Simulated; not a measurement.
# Relaxation around As on the Al site in AlN

As on the Al site in AlN, a crystal with space group F4̄3m: neutral, in a supercell of 54 atoms. The atoms were relaxed with r²SCAN.

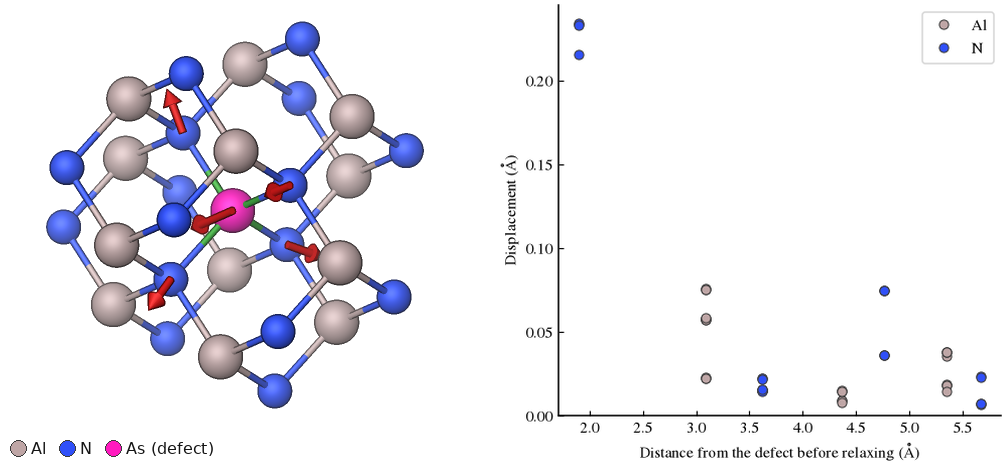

Left: the surroundings of the defect before relaxing, with arrows 4 times as long as the displacements. Right: how far each other atom moves.

The nearest neighbours of the As atom are four N. Their distance from it grows from 1.89 to 2.03 Å on average. As itself leaves the site's centre by 0.35 Å. The largest displacement of another atom is 0.23 Å; beyond 4.6 Å, half the shortest distance between a defect and its periodic image, no atom moves by more than 0.08 Å.

Run time: 56 s on 4 threads of Arm Neoverse V2, shared host (relaxation of atoms, r2SCAN, Al26AsN27, 54 atoms, k-mesh 1×1×1, cutoff 500 eV).
